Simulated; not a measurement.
# Run report: CH7BClN, geometry relaxation

- system: CH7BClN
- method: RKS BLYP-D4/6-31G*

The input holds or restrains some coordinates. It belongs to a series of runs on one base structure; here: pulled along the bonds that form and break, towards end B. Figures and captions count atoms from 1; the log counts them from 0 in places.

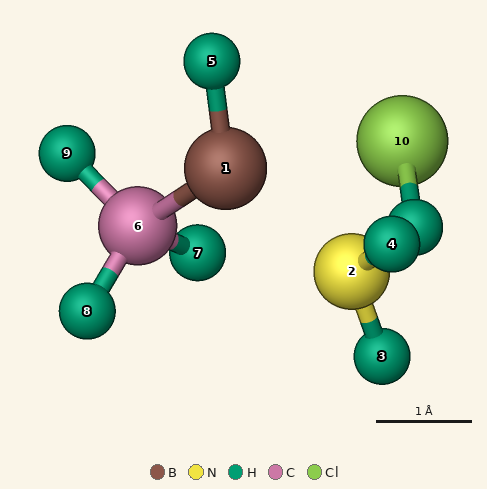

**Figure 1.** The input geometry (ball-and-stick view, seen at a tilt; atoms are numbered from 1 in the order of the input). Bond lengths as drawn: B–C 1.60 Å, B–H 1.19 Å, Cl–H 1.40 Å, C–H 1.11 Å and H–N 1.06 to 1.15 Å.

Summary

| quantity | value |
| --- | --- |
| outcome | converged under the restraints of the input |
| total energy | −15838.9381 eV |
| mean-field energy | −15838.5582 eV |
| largest force (length of the vector) at the end, held atoms and coordinates included | 0.716 eV/Å |
| hardware | 1 thread of AMD EPYC (Zen 3), 24 GiB of memory available, shared host |
| wall time | 23 s |
| peak memory | 0.16 GiB |

Input
```yaml
crystal:
  periodic: [false, false, false]
  atoms:
    - { symbol: B, position_ang: [0.0, 0.0, 0.0] }
    - { symbol: "N", position_ang: [0.0, 0.0, 1.9] }
    - { symbol: H, position_ang: [-0.877, -0.2713, 2.43] }
    - { symbol: H, position_ang: [0.877, 0.2713, 2.43] }
    - { symbol: H, position_ang: [1.0305, 0.0, -0.595] }
    - { symbol: C, position_ang: [-1.3856, 0.0, -0.8] }
    - { symbol: H, position_ang: [-1.9458, -0.9305, -0.5708] }
    - { symbol: H, position_ang: [-1.9898, 0.8797, -0.4946] }
    - { symbol: H, position_ang: [-1.1839, 0.0508, -1.8903] }
    - { symbol: Cl, position_ang: [0.0903, -2.0478, 0.6811] }
    - { symbol: H, position_ang: [0.0502, -1.1392, 1.745] }
basis:
  gaussian: { orbitals: "6-31G*" }
hamiltonian:
  xc: blyp
  dispersion: d4
relax:
  f_tol: 0.15
  max_steps: 25
  restrain:
    - { distance: [0, 9], at: 1.86, k: 30.0 }
    - { distance: [10, 1], at: 1.06, k: 30.0 }
    - { distance: [0, 1], at: 2.75, k: 30.0 }
    - { distance: [10, 9], at: 2.57, k: 30.0 }
```

Run as:
```bash
dft run input.yaml --threads 1 --pin off --max-ram 2048MiB --backend cpu --events-out ev --progress --plain --runs-dir out
```

Log
```
The last accepted step is kept in [file] (removed where the run ends without a failure and the disk answers)
Engine: dft, x86_64-unknown-linux-gnu
Functional definition: BLYP
  parameter beta = 0.0042
  parameter a = 0.04918
  parameter b = 0.132
  parameter c = 0.2533
  parameter d = 0.349
  exchange = b88_x(beta = beta)
  correlation = lyp_c(a = a, b = b, c = c, d = d)
1035 factors; their error is unknown
mean field evaluation 1: about -15825.0778 eV, gradient 7.1e1 eV
mean field evaluation 2: about -15803.9169 eV, gradient 1.1e2 eV
mean field evaluation 4: about -15835.6861 eV, gradient 6.7e0 eV
mean field evaluation 8: about -15835.7957 eV, gradient 1.1e-1 eV
mean field evaluation 16: about -15835.7375 eV, gradient 1.9e-4 eV
mean field -15835.73749444 eV, -581.9526190722 hartree, gradient 2.6e-5 eV, S^2 0.000000; 0 other end points of the search recorded, 0 dependent functions left out
the calculation of the forces begins
reference -15835.73777785 eV, -581.9526294874 hartree; 21, 21 occupied and 57, 57 virtual orbitals, 1035 factors
relax step   1: F+E_penalty+E_count = -15836.18028637 eV  Δ(F+E_penalty+E_count) = +0.000e0 eV  max|allowed force component| = 5.386e0 eV/Å  E_restraint = 32.85648668 eV  max|allowed force component, restraints' pulls added| = 3.381e1 eV/Å  Δτ_max = 0.0000 Å  (28 SCF iters, accepted)
  distance B 0 - Cl 9 = 2.1600 Å
  distance H 10 - N 1 = 1.1508 Å
  distance B 0 - N 1 = 1.9000 Å
  distance H 10 - Cl 9 = 1.3997 Å
these checks for a lower state are left out or cut short: starts, cluster_reference, orbital_swaps, neighbouring_geometries, increment
1035 factors; their error is unknown
mean field -15836.66538278 eV, -581.9867183397 hartree, gradient 1.7e-5 eV, S^2 0.000000; 0 other end points of the search recorded, 0 dependent functions left out
[... from here on the field's lines of each further geometry are left out, up to the last ...]
relax step   2: F+E_penalty+E_count = -15837.09697161 eV  Δ(F+E_penalty+E_count) = -9.167e-1 eV  max|allowed force component| = 2.811e0 eV/Å  E_restraint = 16.72513461 eV  max|allowed force component, restraints' pulls added| = 2.329e1 eV/Å  Δτ_max = 0.1948 Å  (35 SCF iters, accepted)
relax step   3: F+E_penalty+E_count = -15837.23678504 eV  Δ(F+E_penalty+E_count) = -1.398e-1 eV  max|allowed force component| = 3.443e0 eV/Å  E_restraint = 5.80432245 eV  max|allowed force component, restraints' pulls added| = 1.353e1 eV/Å  Δτ_max = 0.1949 Å  (36 SCF iters, accepted)
relax step   4: F+E_penalty+E_count = -15837.58301459 eV  Δ(F+E_penalty+E_count) = -3.462e-1 eV  max|allowed force component| = 2.891e0 eV/Å  E_restraint = 0.88585205 eV  max|allowed force component, restraints' pulls added| = 5.133e0 eV/Å  Δτ_max = 0.1945 Å  (29 SCF iters, accepted)
relax step   5: F+E_penalty+E_count = -15838.44797119 eV  Δ(F+E_penalty+E_count) = -8.650e-1 eV  max|allowed force component| = 2.444e0 eV/Å  E_restraint = 0.01463038 eV  max|allowed force component, restraints' pulls added| = 2.383e0 eV/Å  Δτ_max = 0.1942 Å  (28 SCF iters, accepted)
relax step   6: F+E_penalty+E_count = -15838.70247365 eV  Δ(F+E_penalty+E_count) = -2.545e-1 eV  max|allowed force component| = 1.910e0 eV/Å  E_restraint = 0.01420202 eV  max|allowed force component, restraints' pulls added| = 1.639e0 eV/Å  Δτ_max = 0.2000 Å  (27 SCF iters, accepted)
relax step   7: F+E_penalty+E_count = -15838.87160677 eV  Δ(F+E_penalty+E_count) = -1.691e-1 eV  max|allowed force component| = 1.000e0 eV/Å  E_restraint = 0.02114543 eV  max|allowed force component, restraints' pulls added| = 8.246e-1 eV/Å  Δτ_max = 0.1923 Å  (28 SCF iters, accepted)
relax step   8: F+E_penalty+E_count = -15838.92490933 eV  Δ(F+E_penalty+E_count) = -5.330e-2 eV  max|allowed force component| = 6.726e-1 eV/Å  E_restraint = 0.01332399 eV  max|allowed force component, restraints' pulls added| = 3.115e-1 eV/Å  Δτ_max = 0.1998 Å  (28 SCF iters, accepted)
relax step   9: F+E_penalty+E_count = -15838.91276664 eV  Δ(F+E_penalty+E_count) = +1.214e-2 eV  max|allowed force component| = 1.006e0 eV/Å  E_restraint = 0.01323007 eV  max|allowed force component, restraints' pulls added| = 5.142e-1 eV/Å  Δτ_max = 0.1803 Å  (28 SCF iters, rejected (line search))
the calculation of the forces begins
reference -15838.55815615 eV, -582.0562764780 hartree; 21, 21 occupied and 57, 57 virtual orbitals, 1035 factors
relax step  10: F+E_penalty+E_count = -15838.93782772 eV  Δ(F+E_penalty+E_count) = -1.292e-2 eV  max|allowed force component| = 6.464e-1 eV/Å  E_restraint = 0.01130124 eV  max|allowed force component, restraints' pulls added| = 1.206e-1 eV/Å  Δτ_max = 0.0864 Å  (29 SCF iters, accepted)
  distance B 0 - Cl 9 = 1.8435 Å
  distance H 10 - N 1 = 1.0428 Å
  distance B 0 - N 1 = 2.7398 Å
  distance H 10 - Cl 9 = 2.5791 Å
1035 factors; their error is unknown
mean field evaluation 96: about -15838.5577 eV, gradient 2.8e-1 eV
```

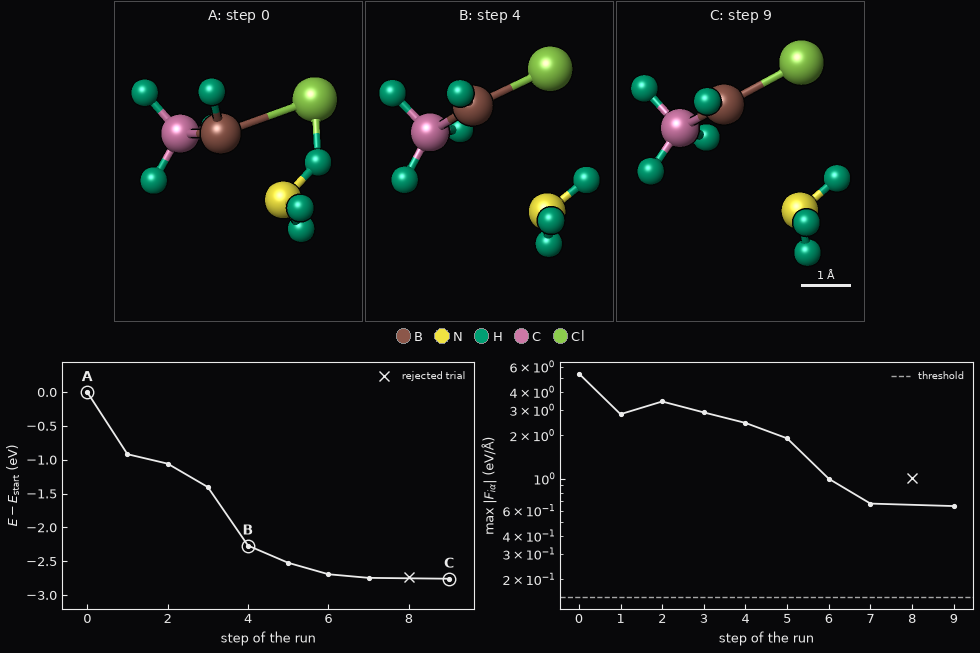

**Figure 2.** Frames of the restrained relaxation (ball-and-stick view, seen at a tilt) above the curves, on which the letters mark them (the first geometry is step 0 here and step 1 in the log).

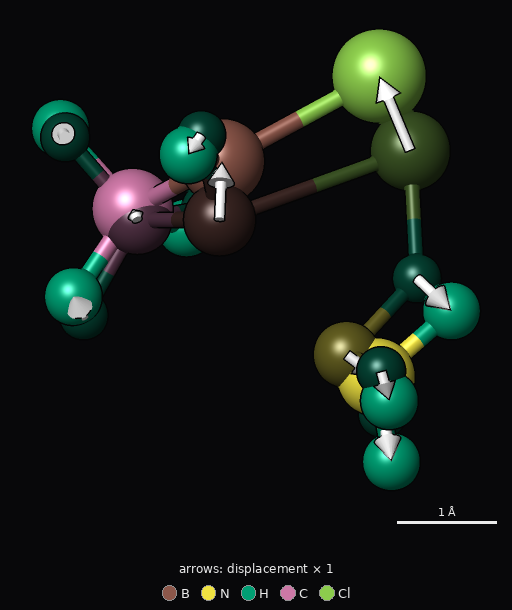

**Figure 3.** Start (faint) and end (solid) with the displacements as white arrows, at true length (ball-and-stick view, seen at a tilt). The two geometries are laid on each other by the best rigid fit. Cl10 moves most after the best rigid fit: 0.82 Å. Largest moves by element: Cl 0.82 Å, B 0.65 Å, H 0.55 Å, N 0.37 Å, C 0.15 Å. Among the contacts that change: Cl10–H11 1.400 → 2.579 Å, B1–Cl10 2.160 → 1.844 Å, N2–H11 1.151 → 1.043 Å, B1–C6 1.600 → 1.565 Å. Bonds break: Cl10–H11 (1.40 → 2.58 Å). Among the angles that change: H3–N2–H11 81.4° → 107.2°, C6–B1–Cl10 101.2° → 119.2°, H5–B1–Cl10 97.0° → 114.5°. Over 9 geometry steps the energy falls by 2.758 eV. Largest force component: 5.4 eV/Å at the start, 0.65 eV/Å at the end. The line search rejected the trial step at point 8 (counted from 0) and went back. (Atoms are counted from 1 in the order of the input.)

```
mean field -15838.55786404 eV, -582.0562657432 hartree, gradient 2.1e-5 eV, S^2 0.000000; 1 other end points of the search recorded, 0 dependent functions left out
the calculation of the forces begins
reference -15838.55815615 eV, -582.0562764780 hartree; 21, 21 occupied and 57, 57 virtual orbitals, 1035 factors
Total energy: -15838.93811983 eV, -582.0702398860 hartree
Atom 0 at     0.013575    -0.474865    -0.454842 Å, force     0.091719    -0.340582     0.530106 eV/Å
Atom 1 at    -0.043436    -0.084013     2.256381 Å, force     0.182142    -0.592584    -0.358815 eV/Å
Atom 2 at    -0.845422     0.063916     2.880367 Å, force    -0.016512     0.015134     0.003546 eV/Å
Atom 3 at     0.766892     0.380215     2.688912 Å, force    -0.072678    -0.025284    -0.036355 eV/Å
Atom 4 at     0.988606     0.215901    -0.538721 Å, force    -0.032915    -0.032787    -0.008751 eV/Å
Atom 5 at    -1.421215    -0.067622    -0.928011 Å, force     0.013060    -0.004854    -0.051147 eV/Å
Atom 6 at    -2.220977    -0.738980    -0.579012 Å, force    -0.007136    -0.000223     0.023604 eV/Å
Atom 7 at    -1.668235     0.972180    -0.655787 Å, force     0.023370     0.006230     0.017424 eV/Å
Atom 8 at    -1.425995    -0.107266    -2.038463 Å, force    -0.012147     0.005467     0.025939 eV/Å
Atom 9 at     0.360196    -2.240081    -0.051748 Å, force    -0.040685     0.323096    -0.280574 eV/Å
Atom 10 at     0.161911    -1.106384     2.256324 Å, force    -0.128218     0.646386     0.135022 eV/Å
Dipole moment:    -0.125710     0.279902     0.454114 e Å
```

Trajectory as extended XYZ (Å, eV, eV/Å), 10 frames, from step=1 to step=10
```
11
Properties=species:S:1:pos:R:3:forces:R:3 step=1 energy=-15836.18029
B     0.0000    0.0000    0.0000   -0.8144  -2.2140   1.3515
N     0.0000    0.0000    1.9000   -0.0785   1.4368   0.1693
H    -0.8770   -0.2713    2.4300    0.6619   2.1127  -0.0056
H     0.8770    0.2713    2.4300   -1.5802   0.1539  -0.1915
H     1.0305    0.0000   -0.5950    0.4992   0.9241   0.6511
C    -1.3856    0.0000   -0.8000    0.1381   0.6947   0.7290
H    -1.9458   -0.9305   -0.5708   -0.0398   0.4569  -0.1635
H    -1.9898    0.8797   -0.4946   -0.1872  -0.1302  -0.3133
H    -1.1839    0.0508   -1.8903   -0.1203   0.0322   0.2524
Cl    0.0903   -2.0478    0.6811    0.3428  -5.3860  -4.2829
H     0.0502   -1.1392    1.7450    1.1783   1.9189   1.8035
11
Properties=species:S:1:pos:R:3:forces:R:3 step=2 energy=-15837.09697
B    -0.0023   -0.0968   -0.1104   -0.6612  -2.4112   1.5621
N    -0.0040    0.0262    2.0287   -0.4238  -1.7610  -2.8110
H    -0.8862   -0.2517    2.4543   -0.5796   2.1109   1.4733
H     0.8785    0.2804    2.4534   -0.3011   0.5691   1.2290
H     1.0464    0.0089   -0.5991    0.9213   0.9478   0.2472
C    -1.3940    0.0029   -0.8050   -0.2255   0.4357   0.4018
H    -1.9482   -0.9264   -0.5732   -0.1811   0.3990  -0.2188
H    -1.9915    0.8806   -0.4961   -0.0518  -0.0083  -0.2357
H    -1.1873    0.0516   -1.8901   -0.2504   0.0568   0.0009
Cl    0.0949   -2.1205    0.5004    0.2535  -1.3373  -1.6275
H     0.0596   -1.0423    1.8725    1.4997   0.9984  -0.0213
11
Properties=species:S:1:pos:R:3:forces:R:3 step=3 energy=-15837.23678
B    -0.0038   -0.2143   -0.2317   -0.1303  -2.3810   1.6972
N    -0.0099    0.0340    2.1349   -0.5047  -0.9877  -3.4431
H    -0.9044   -0.2243    2.4863   -1.4974   2.2161   2.1864
H     0.8817    0.2918    2.4803    0.3954   1.1636   1.9002
H     1.0628    0.0220   -0.6002    0.9530   0.9354   0.0263
C    -1.4018    0.0049   -0.8076   -0.5437   0.1705  -0.0224
H    -1.9528   -0.9220   -0.5769   -0.3939   0.3428  -0.2788
H    -1.9900    0.8822   -0.4973    0.1235   0.1205  -0.1168
H    -1.1928    0.0527   -1.8915   -0.4173   0.0694  -0.1926
Cl    0.0956   -2.1618    0.3099    0.2818   0.0633  -0.7397
H     0.0814   -0.9522    2.0292    1.7337  -1.7129  -1.0168
11
Properties=species:S:1:pos:R:3:forces:R:3 step=4 energy=-15837.58302
B     0.0020   -0.3449   -0.3474    0.4814  -1.3329   1.4884
N    -0.0155    0.0487    2.2160   -0.2639  -2.3765  -2.8911
H    -0.9465   -0.1593    2.5458   -0.5722   2.2418   1.7384
H     0.8890    0.3403    2.5336   -0.2445   1.3070   1.6859
H     1.0838    0.0455   -0.5993    0.2536   0.5623   0.0233
C    -1.4114    0.0024   -0.8145   -0.3044  -0.1316  -0.1997
H    -1.9717   -0.9146   -0.5871   -0.6162   0.2604  -0.3146
H    -1.9798    0.8873   -0.4974    0.3228   0.1811   0.0067
H    -1.2102    0.0540   -1.9006   -0.5545   0.0719  -0.3224
Cl    0.0978   -2.1949    0.1183    0.3466   0.1970  -0.3443
H     0.1284   -0.9514    2.1680    1.1513  -0.9805  -0.8706
11
Properties=species:S:1:pos:R:3:forces:R:3 step=5 energy=-15838.44797
B     0.0173   -0.4484   -0.4383    0.4542  -0.2695   1.2713
N    -0.0120   -0.0292    2.2554    1.5388  -2.4436  -1.3696
H    -0.9637   -0.0176    2.6137    0.2151   1.1900   0.8616
H     0.8404    0.4593    2.6214   -1.7065   0.0679   0.4135
H     1.0833    0.0878   -0.5929   -0.2543   0.0642  -0.0308
C    -1.4145   -0.0149   -0.8431   -0.1465  -0.3845  -0.4088
H    -2.0629   -0.8816   -0.6332   -0.3403   0.2612  -0.1462
H    -1.9042    0.9087   -0.4939    0.4208   0.0615   0.0443
H    -1.2885    0.0522   -1.9456   -0.4201   0.1167  -0.1221
Cl    0.1518   -2.2389   -0.0053    0.2711   0.0440  -0.3142
H     0.2190   -1.0646    2.2972   -0.0323   1.2920  -0.1991
11
Properties=species:S:1:pos:R:3:forces:R:3 step=6 energy=-15838.70247
B     0.0243   -0.4994   -0.4260    0.2024  -0.2303   0.6783
N    -0.0550    0.0363    2.2442    0.8402  -1.9100  -1.4530
H    -0.9144    0.0114    2.7887    0.1379   0.6832   0.6550
H     0.7972    0.4576    2.6502   -0.8511   0.0798   0.4290
H     1.0684    0.0701   -0.5515   -0.0584   0.0810   0.0447
C    -1.3988   -0.0421   -0.8434   -0.2191  -0.3355  -0.2820
H    -2.0900   -0.8802   -0.6489   -0.2409   0.2398  -0.1188
H    -1.8351    0.8930   -0.4550    0.3578   0.0122   0.0348
H    -1.2979    0.0603   -1.9457   -0.2928   0.0845  -0.0612
Cl    0.1943   -2.3069   -0.0958    0.1875   0.2631  -0.0880
H     0.1729   -0.9870    2.1187   -0.0634   1.0324   0.1611
11
Properties=species:S:1:pos:R:3:forces:R:3 step=7 energy=-15838.87161
B     0.0252   -0.5157   -0.4548    0.0836  -0.3695   0.4281
N    -0.0736    0.0056    2.2362   -0.7096  -1.0005   0.2200
H    -0.8431    0.0619    2.9600    0.7486  -0.0632  -0.7996
H     0.7456    0.4480    2.6590    0.1974   0.0979   0.0714
H     1.0421    0.1122   -0.5270   -0.0698   0.0240   0.0247
C    -1.3999   -0.0682   -0.8959   -0.3716  -0.0993  -0.1307
H    -2.1634   -0.8426   -0.6701    0.1072   0.2803  -0.0403
H    -1.7341    0.9081   -0.4880    0.2131  -0.1886  -0.0971
H    -1.3631    0.0305   -2.0053   -0.0884   0.0750   0.1019
Cl    0.2685   -2.3123   -0.1159    0.0791   0.3829  -0.1011
H     0.1617   -1.0145    2.1373   -0.1897   0.8609   0.3227
11
Properties=species:S:1:pos:R:3:forces:R:3 step=8 energy=-15838.92491
B    -0.0021   -0.4644   -0.4409    0.1697  -0.3769   0.2886
N    -0.0052   -0.0817    2.2722    0.0560  -0.6726  -0.5909
H    -0.8296    0.0814    2.8492   -0.3036   0.0942   0.1674
H     0.7838    0.3389    2.7629    0.2555   0.2036   0.0899
H     0.9602    0.2322   -0.5806    0.0537  -0.0474   0.1092
C    -1.4291   -0.0702   -0.9419    0.0070   0.0074   0.0031
H    -2.2231   -0.7517   -0.6098   -0.1266  -0.0299   0.0386
H    -1.6894    0.9665   -0.6738   -0.0105   0.0373   0.0312
H    -1.4105   -0.1043   -2.0532    0.0158  -0.0109   0.0642
Cl    0.3479   -2.2282   -0.0303   -0.0365   0.3579  -0.2596
H     0.1630   -1.1055    2.2815   -0.0805   0.4372   0.0583
11
Properties=species:S:1:pos:R:3:forces:R:3 step=9 energy=-15838.91277 accepted=F
B     0.0053   -0.4936   -0.4690    0.2080  -0.1835   1.0058
N    -0.0240   -0.0648    2.2342    0.0343  -0.6294  -0.3771
H    -0.8428    0.0430    2.8418   -0.0825   0.0088   0.0478
H     0.7577    0.4019    2.7050    0.0834   0.0587   0.0058
H     0.9851    0.2023   -0.4045   -0.1881  -0.0813  -0.3236
C    -1.4299   -0.0696   -0.9297    0.1012   0.0442  -0.1636
H    -2.2417   -0.7246   -0.5737    0.0663  -0.0207   0.0076
H    -1.6612    0.9769   -0.6647    0.0594  -0.0404   0.0169
H    -1.4367   -0.1179   -2.0386   -0.0822   0.0072  -0.0320
Cl    0.3512   -2.2603   -0.0756   -0.0894   0.2723  -0.3473
H     0.2028   -1.0802    2.2103   -0.1105   0.5639   0.1596
11
Properties=species:S:1:pos:R:3:forces:R:3 step=10 energy=-15838.93783
B     0.0136   -0.4749   -0.4548    0.0917  -0.3406   0.5301
N    -0.0434   -0.0840    2.2564    0.1821  -0.5926  -0.3588
H    -0.8454    0.0639    2.8804   -0.0165   0.0151   0.0035
H     0.7669    0.3802    2.6889   -0.0727  -0.0253  -0.0364
H     0.9886    0.2159   -0.5387   -0.0329  -0.0328  -0.0088
C    -1.4212   -0.0676   -0.9280    0.0131  -0.0049  -0.0511
H    -2.2210   -0.7390   -0.5790   -0.0071  -0.0002   0.0236
H    -1.6682    0.9722   -0.6558    0.0234   0.0062   0.0174
H    -1.4260   -0.1073   -2.0385   -0.0121   0.0055   0.0259
Cl    0.3602   -2.2401   -0.0517   -0.0407   0.3231  -0.2806
H     0.1619   -1.1064    2.2563   -0.1282   0.6464   0.1350
```
